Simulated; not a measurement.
# Static equation of state of antifluorite-type Li2S, displaced supercell (96 atoms)

The cell holds 96 atoms: 32 S and 64 Li. Its edges and angles: a = 11.417 Å, b = 11.417 Å, c = 11.417 Å, α = 90.0°, β = 90.0°, γ = 90.0°. It derives from Li2S (antifluorite-type), repeated 2×2×2. The starting structure: Antifluorite-type Li2S (a = 5.71 Å), 2 x 2 x 2 conventional cells; every coordinate displaced by a Gaussian of 0.09 Å.

Calculated with an electronic-structure code: Kohn-Sham DFT, PBE, PAW (set soft_2), plane waves; cutoff 420 eV, Γ point, fermi-dirac smearing of 0.05 eV. Cell and atoms were relaxed first, to V0 = 15.502 Å³ an atom at a residual P0 = -0.002 GPa. The cell was then scaled evenly, and the atoms were relaxed at each volume.

| volume (Å³/atom) | pressure (GPa) |
| --- | --- |
| 13.952 | ? |
| 14.572 | 2.838 |
| 15.037 | 1.313 |
| 15.967 | -1.138 |
| 16.432 | -2.121 |

**Question.** Fit the third-order Birch–Murnaghan equation to the rows given and extrapolate to the withheld row.

**Working.**

Take the Eulerian strain f = ½[(V0/V)^(2/3) − 1] and the normalised pressure F = (P − P0) / [3f(1 + 2f)^(5/2)]. The third-order Birch–Murnaghan equation is then the line F = B0 + (3/2)B0(B′ − 4) f, so u = f and v = F.

```
      u = f  v = F (GPa)
  0.0210567      40.5510
  0.0102567      40.6277
-0.00975668      40.7867
 -0.0190505      40.8543
```

With n = 4: mean u = 6.2656e-4, mean v = 40.7049, Σ(u − ū)² = 0.0010051, Σ(u − ū)(v − v̄) = -0.0076773. Slope b = -0.0076773 / 0.0010051 = -7.6381; intercept a = v̄ − b ū = 40.710.

So B0 = a = 40.7 GPa and B′ = 4 + 2b/(3a) = 3.87. At the withheld volume f = 0.03638, F = a + b f = 40.43 GPa, and P = P0 + 3f(1 + 2f)^(5/2) F.

Prediction at 13.952: 5.258 GPa. The run gave 5.258 GPa, so the fit is high by 6.0e-4 GPa (0.011 % of the value).

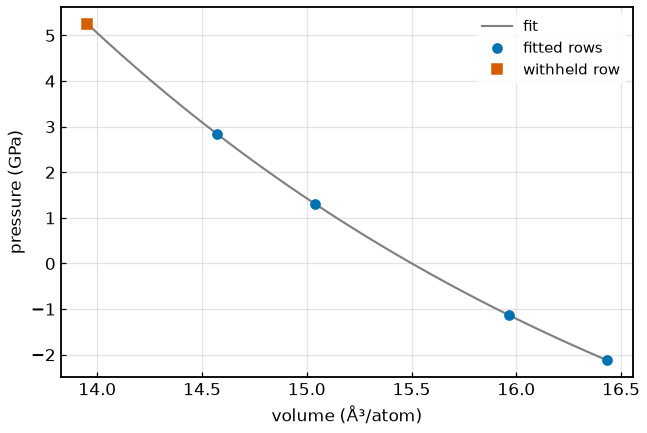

The fit, the rows that it rests on and the withheld row.

B′ = 3.9 lies in the range of 3 to 6 that is common for dense crystals. Among the rows given, the largest miss of the fit is at 14.572, by 1.5e-4 GPa (0.0020 % of the range of the table).

Limits: Static cells at zero temperature; the cell shape is held. The program notes that the SCF threshold of these relaxations is loose for the stress. Only the Γ point is sampled, in a cell whose shortest periodic width is 11 Å.

Wall times in the study that this comes from, which may hold more runs than are used here (PBE, Li2S, 96 atoms, k-mesh 1×1×1, cutoff 420 eV), all on 4 threads of Intel Xeon 6975P-C (Granite Rapids), shared host:

| run | runs | wall time |
| --- | --- | --- |
| SCF and DOS | 1 | 8 s |
| relaxation of atoms | 5 | 9.3 to 12 s each |

[Logs are printed without paths, hosts, clocks, repeated set-up lines and the standing remarks that a program may print on its own settings, such as how far it seeks lower states.]

[Hosts, paths, dates, database ids (printed as entryN), source tags and the programs' standing remarks are cut or masked in the printed files.]
